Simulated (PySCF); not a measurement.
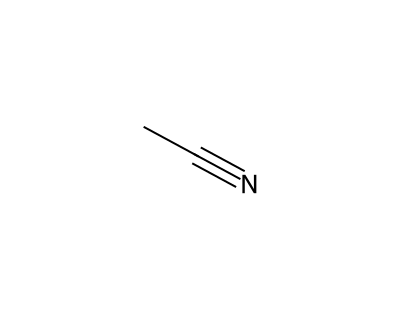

The drawing above gives the connectivity. The geometry was computed by an optimisation with PBE0-D3(BJ)/def2-SVP. No frequency run is at hand to confirm it as a minimum.

Describe the 3D structure.

Formula C₂H₃N. Its SMILES string is `CC#N`. It has no ring. Among its groups: nitrile. The point group is C3v. Coordination: 1 C tetrahedral; 1 C linear.

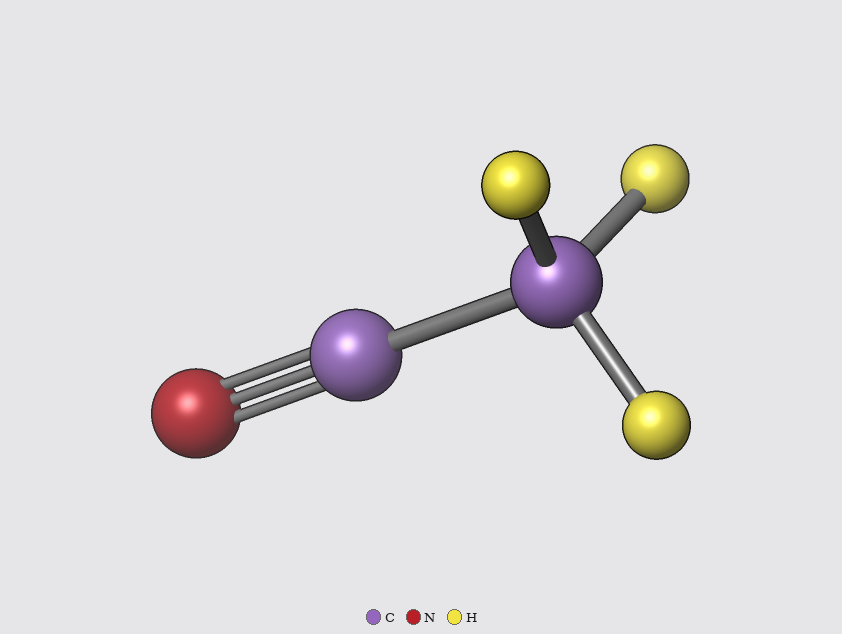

Timing: the PBE0-D3(BJ)/def2-SVP geometry optimisation behind this took 7.5 s (wall time) on one thread of Intel Xeon Platinum 8259CL. Shared host.
